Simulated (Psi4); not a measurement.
# C3H5Cl (allyl chloride): CCSD(T)/def2-SVP

Aim: the vertical singlet–triplet gap of C3H5Cl (allyl chloride) at CCSD(T)/def2-SVP, from 2 runs. 

Program for the calculation: Psi4 1.11.

1 further run of the same task is left out (set aside as unsound or not needed).

### Step 1. The structure to begin with

The species is C3H5Cl (9 atoms), meant as a singlet with charge 0. SMILES: `C=CCCl`. The coordinates come from a PBE0-D4/def2-TZVP relaxation. This is one conformer, not always the lowest.

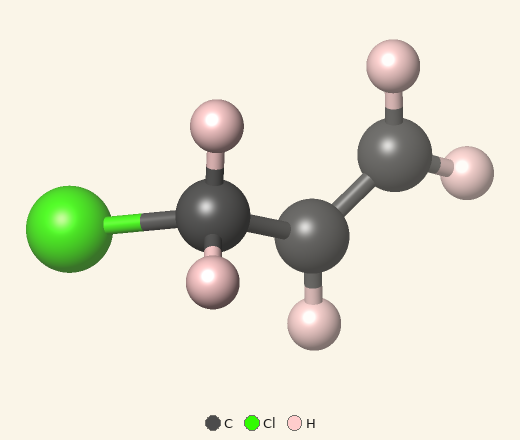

Viewed from a chosen angle; carbon dark grey, chlorine green, hydrogen pink.

### Step 2. A single-point energy at CCSD(T)/def2-SVP

The input, c3h5cl.xyz:

```xyz
9
C3H5Cl
C     -0.295350     1.315190    -0.447700
C      0.370210     0.171280    -0.388240
C      0.080190    -0.891510     0.604460
Cl    -0.392790    -2.419870    -0.209260
H     -0.044240     2.079040    -1.173800
H     -1.115830     1.528620     0.230150
H      1.180420    -0.031190    -1.083310
H     -0.740340    -0.613990     1.264520
H      0.957740    -1.137570     1.203200
```

The input, c3h5cl_ase.py:

```python
import numpy as np
from ase.calculators.psi4 import Psi4
from ase.io import read

a = read('c3h5cl.xyz')
calc = Psi4(atoms=a, method='ccsd(t)', basis='def2-SVP', memory='1600MB', num_threads=1, charge=0, multiplicity=1, label='c3h5cl', reference='rhf')
calc.psi4.set_options({'puream': True, 'e_convergence': 1e-09, 'd_convergence': 1e-08, 'scf_type': 'pk', 'num_frozen_docc': 8})
a.calc = calc

print(f'energy: {a.get_potential_energy():.6f} eV')
```

The run is started by

```
$ python c3h5cl_ase.py
```

c3h5cl.dat:

```text
[...]
  Running in c1 symmetry.
[...]
  Nuclear repulsion =  144.034804861349699
[...]
  Multiplicity = 1
[...]
  Nalpha       = 20
  Nbeta        = 20
[...]
    Number of basis functions: 85
[...]
   @RHF iter   1:  -575.68766599597552   -5.06588e-01   3.68822e-03 ADIIS/DIIS
[...]
   @RHF iter  12:  -575.75786603355084   -1.36424e-12   3.00485e-09 DIIS
[...]
    Orbital Energies [Eh]
    ---------------------
    Doubly Occupied:
       1A   -104.771927     2A    -11.298031     3A    -11.251058
       4A    -11.245432     5A    -10.535548     6A     -8.010556
       7A     -8.007114     8A     -8.007036     9A     -1.137025
      10A     -1.045806    11A     -0.904472    12A     -0.773229
      13A     -0.668924    14A     -0.624932    15A     -0.592576
      16A     -0.541331    17A     -0.523394    18A     -0.433419
      19A     -0.427483    20A     -0.380933
[...]
  @RHF Final Energy:  -575.75786603355084
   => Energetics <=
    Nuclear Repulsion Energy =            144.0348048613496985
    One-Electron Energy =               -1077.2248889912409595
    Two-Electron Energy =                 357.4322180963403071
    Total Energy =                       -575.7578660335509539
[...]
 Multipole Moments:
 ------------------------------------------------------------------------------------
     Multipole            Electronic (a.u.)      Nuclear  (a.u.)        Total (a.u.)
 ------------------------------------------------------------------------------------
 L = 1.  Multiply by 2.5417464519 to convert [e a0] to [Debye]
 Dipole X            :         -0.9435009            1.1598562            0.2163553
 Dipole Y            :         -6.9453365            7.6797477            0.7344112
 Dipole Z            :         -0.7401756            1.0837024            0.3435268
 Magnitude           :                                                    0.8391544
[...]
      * MP2 total energy                      = -576.299682251742070
[...]
      * CCSD total energy                     = -576.347296194457726
[...]
      * CCSD(T) total energy                  = -576.365658042724249
```

The script printed:

```text
energy: -15683.708412 eV
```

Run time: 39 s. Hardware: 1 thread of Intel Xeon Platinum 8259CL at 2.50GHz (Skylake/Cascade Lake), shared host; peak memory 0.51 GiB.

### Step 3. The triplet, same level

The input, job.json:

```json
{
 "schema_name": "qcschema_input",
 "schema_version": 1,
 "molecule": {
  "schema_name": "qcschema_molecule",
  "schema_version": 2,
  "symbols": ["C", "C", "C", "Cl", "H", "H", "H", "H", "H"],
  "geometry": [-0.55813061, 2.4853489, -0.84603039, 0.69959551, 0.32367229, -0.73366727, 0.15153714, -1.68470974, 1.14226385, -0.74226552, -4.57289156, -0.39544409, -0.08360148, 3.9288162, -2.21816053, -2.1086131, 2.88867315, 0.43492047, 2.23067051, -0.05894056, -2.04715921, -1.39903984, -1.16027294, 2.38959648, 1.8098663, -2.14969575, 2.27371847],
  "molecular_charge": 0,
  "molecular_multiplicity": 3,
  "fix_symmetry": "c1"
 },
 "driver": "energy",
 "model": {
  "method": "ccsd(t)",
  "basis": "def2-SVP"
 },
 "keywords": {
  "reference": "uhf",
  "puream": true,
  "e_convergence": 1e-09,
  "d_convergence": 1e-08,
  "scf_type": "pk",
  "num_frozen_docc": 8,
  "maxiter": 100
 }
}
```

The run is started by

```
$ psi4 --qcschema job.json -n 1 --memory 1600MB
```

stdout:

```text
[...]
  Running in c1 symmetry.
[...]
  Nuclear repulsion =  144.034804920934647
[...]
  Multiplicity = 3
[...]
  Nalpha       = 21
  Nbeta        = 19
[...]
    Number of basis functions: 85
[...]
   @UHF iter   1:  -575.27841709801896   -9.73395e-02   6.38203e-03 ADIIS/DIIS
[...]
   @UHF iter  17:  -575.62952224035735   -5.91172e-12   6.81194e-09 DIIS
[...]
   @S^2 Observed:                2.021700247E+00
[...]
    Orbital Energies [Eh]
    ---------------------
    Alpha Occupied:
       1A   -104.768404     2A    -11.293697     3A    -11.241297
       4A    -11.238881     5A    -10.532355     6A     -8.009022
       7A     -8.003632     8A     -8.003444     9A     -1.151448
      10A     -1.082515    11A     -0.918874    12A     -0.796527
      13A     -0.678605    14A     -0.631428    15A     -0.613264
      16A     -0.561219    17A     -0.524292    18A     -0.505285
      19A     -0.430332    20A     -0.426607    21A     -0.249640
    Alpha Virtual:
      22A      0.179789    23A      0.202839    24A      0.217595
      25A      0.246547    26A      0.257538    27A      0.276325
[...]
  @UHF Final Energy:  -575.62952224035735
   => Energetics <=
    Nuclear Repulsion Energy =            144.0348049209346470
    One-Electron Energy =               -1077.1233785244385217
    Two-Electron Energy =                 357.4590513631465001
    Total Energy =                       -575.6295222403573462
  UHF NO Occupations:
  HONO-2 :   19  A 1.9958959
  HONO-1 :   20  A 1.0000000
[...]
 Multipole Moments:
 ------------------------------------------------------------------------------------
     Multipole            Electronic (a.u.)      Nuclear  (a.u.)        Total (a.u.)
 ------------------------------------------------------------------------------------
 L = 1.  Multiply by 2.5417464519 to convert [e a0] to [Debye]
 Dipole X            :         -0.9196408            1.1598562            0.2402154
 Dipole Y            :         -6.9184800            7.6797477            0.7612677
 Dipole Z            :         -0.7599606            1.0837024            0.3237418
 Magnitude           :                                                    0.8614179
[...]
      * MP2 total energy                      = -576.126689736042294
[...]
      * CCSD total energy                     = -576.181821417858032
[...]
      * CCSD(T) total energy                     = -576.196042850929302
[...]
```

The result, in JSON:

```text
{
 "driver": "energy",
 "model": {
  "method": "ccsd(t)",
  "basis": "def2-SVP"
 },
 "success": true,
 "return_result": -576.1960428509293,
 "properties": {
  "calcinfo_nbasis": 85,
  "calcinfo_nmo": 85,
  "calcinfo_nalpha": 21,
  "calcinfo_nbeta": 19,
  "calcinfo_natom": 9,
  "nuclear_repulsion_energy": 144.03480492093465,
  "return_energy": -576.1960428509293,
  "scf_one_electron_energy": -1077.1233785244385,
  "scf_two_electron_energy": 357.4590513631465,
  "scf_dipole_moment": [0.2402153931415162, 0.7612677118930433, 0.32374182851619837],
  "scf_total_energy": -575.6295222403573,
  "scf_iterations": 17,
  "mp2_same_spin_correlation_energy": -0.1200834347836295,
  "mp2_opposite_spin_correlation_energy": -0.3770840608980807,
  "mp2_singles_energy": -1.1068561035134968e-27,
  "mp2_doubles_energy": -0.4971674956817102,
  "mp2_correlation_energy": -0.4971674956817102,
  "mp2_total_energy": -576.1266897360423,
  "ccsd_same_spin_correlation_energy": -0.11572837623476895,
  "ccsd_opposite_spin_correlation_energy": -0.43657080126278125,
  "ccsd_singles_energy": 3.211674419514326e-17,
  "ccsd_doubles_energy": -0.5522991774975502,
  "ccsd_correlation_energy": -0.5522991774975502,
  "ccsd_total_energy": -576.181821417858,
  "ccsd_iterations": 22,
  "ccsd_prt_pr_correlation_energy": -0.5665206105687765,
  "ccsd_prt_pr_total_energy": -576.1960428509293
 }
}
```

Wall time 2.5 min (1 thread of Intel Xeon Platinum 8259CL at 2.50GHz (Skylake/Cascade Lake), shared host); peak memory 0.54 GiB.

### Step 4. Outcome

At CCSD(T)/def2-SVP, 8 core orbitals frozen:

| quantity | value |
| --- | --- |
| singlet: total energy | -576.36566 Eh |
| singlet: HOMO energy (Hartree–Fock orbitals) | -10.37 eV |
| singlet: LUMO energy (Hartree–Fock orbitals) | 3.97 eV |
| singlet: HOMO–LUMO gap (Hartree–Fock orbitals) | 14.33 eV |
| singlet: correlation energy (8 core orbitals frozen) | -607.8 mEh |
| singlet: (T) correction | -18.36 mEh |
| singlet: T1 diagnostic | 0.009 |
| triplet: total energy | -576.19604 Eh |
| triplet: HOMO energy (Hartree–Fock orbitals) (highest over α and β) | -6.79 eV |
| triplet: LUMO energy (Hartree–Fock orbitals) (lowest over α and β) | 0.85 eV |
| triplet: correlation energy (8 core orbitals frozen) | -566.5 mEh |
| triplet: (T) correction | -14.22 mEh |
| triplet: ⟨S²⟩ of the reference determinant | 2.022 |
| triplet: T1 diagnostic | 0.017 |
| vertical energy of the triplet above the singlet | 4.615 eV |

What this shows: At this shape the triplet lies 4.62 eV (445 kJ/mol) above the singlet. The triples (singlet) make up 3.0 % of the correlation energy. The triples (triplet) make up 2.5 % of the correlation energy.
